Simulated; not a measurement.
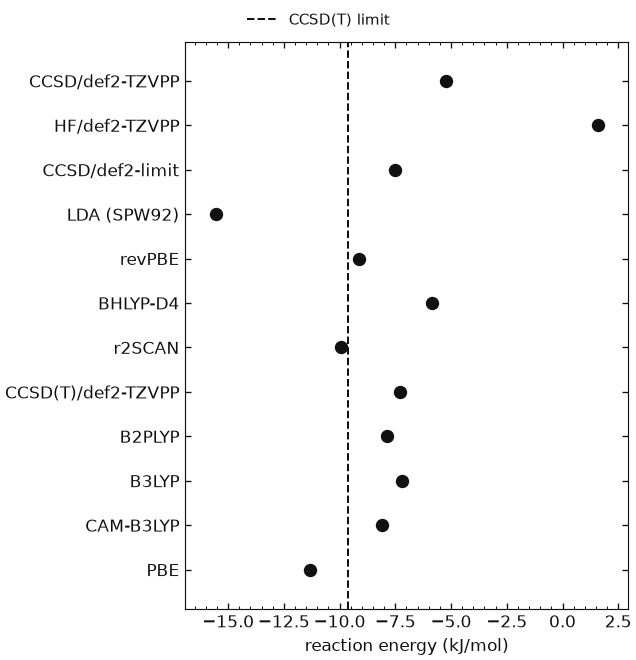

Electronic reaction energy of C₂H₅BO₂ (CC1OB1O) + BSiH₅S (BS[SiH3]) → C₂H₅BO (CC1BO1) + BSiH₅SO (OBS[SiH3]) (SMILES in brackets) at several levels (functionals in def2-TZVPP unless a basis is named), isolated molecules at PBE0-D4 triple-zeta geometries, minima by their frequencies, no zero-point or thermal terms. The line is frozen-core CCSD(T) at the basis limit (MP2 extrapolated from triple and quadruple zeta, plus CCSD(T) less MP2 in a smaller set). B2PLYP holds a correlation term that converges slowly with the basis, so part of the distance to the limit is basis error. No dispersion term is added to revPBE, r2SCAN, B2PLYP, B3LYP, CAM-B3LYP and PBE. The distance of CCSD/def2-TZVPP and CCSD(T)/def2-TZVPP to the limit includes basis error.

### What do zero-point energy and temperature add?

Zero-point change 1.6 kJ/mol; at 298.15 K and 1 bar the CCSD(T) limit plus thermal terms gives an enthalpy of reaction of −8.4 and a free energy of −8.3 kJ/mol (harmonic PBE0-D4 modes, ideal gas).

### Give the values.

| level | kJ/mol | less CCSD(T) limit |
| --- | --- | --- |
| CCSD/def2-TZVPP | −5.2 | 4.4 |
| HF/def2-TZVPP | 1.6 | 11.2 |
| CCSD/def2-limit | −7.5 | 2.1 |
| LDA (SPW92) | −15.6 | −5.9 |
| revPBE | −9.1 | 0.5 |
| BHLYP-D4 | −5.9 | 3.7 |
| r2SCAN | −9.9 | −0.3 |
| CCSD(T)/def2-TZVPP | −7.3 | 2.3 |
| B2PLYP | −7.9 | 1.7 |
| B3LYP | −7.2 | 2.4 |
| CAM-B3LYP | −8.1 | 1.5 |
| PBE | −11.3 | −1.7 |
| CCSD(T) limit | −9.6 | 0.0 |

Known limits of this run: one conformer of each flexible molecule.
